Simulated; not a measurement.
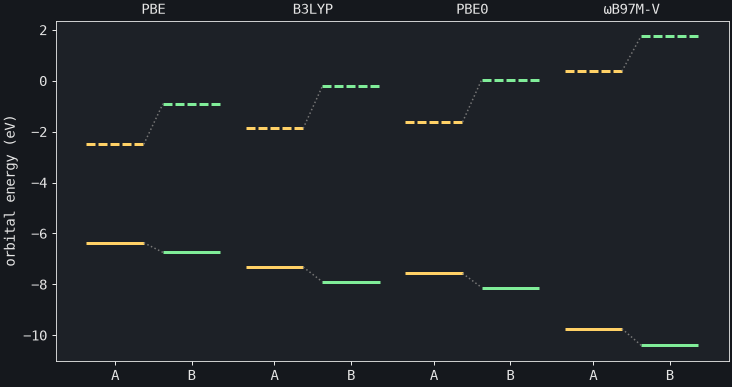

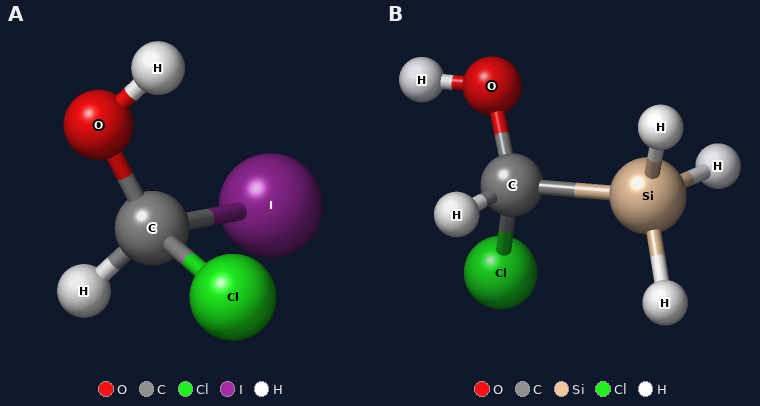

One change: A, CH₂ClIO (SMILES O[C@H](Cl)I), becomes B, CH₅ClOSi (SMILES O[C@H]([SiH3])Cl). I on C is replaced by SiH₃. HOMO (solid) and LUMO (dashed) computed in def2-TZVPP at PBE0-D4/def2-TZVP geometries, both minima by their frequencies, gas phase. Empty levels above zero depend strongly on the basis.

> What does the change do to HOMO and LUMO?

PBE: the HOMO falls by 0.38 eV, the LUMO rises by 1.59 eV, and the separation goes from 3.87 to 5.84 eV. B3LYP: the HOMO falls by 0.58 eV, the LUMO rises by 1.65 eV, and the separation goes from 5.45 to 7.68 eV. PBE0: the HOMO falls by 0.56 eV, the LUMO rises by 1.67 eV, and the separation goes from 5.95 to 8.17 eV. ωB97M-V: the HOMO falls by 0.65 eV, the LUMO rises by 1.38 eV, and the separation goes from 10.12 to 12.15 eV.

> Do the functionals agree on the effect?

They agree on the direction for both levels; the HOMO shift lies between −0.65 and −0.38 eV and the LUMO shift between 1.38 and 1.67 eV, while the separations themselves differ by up to 6.3 eV between functionals.

Known limits of this run: core potentials past krypton; spin-orbit coupling is left out, and with I it can shift these values.
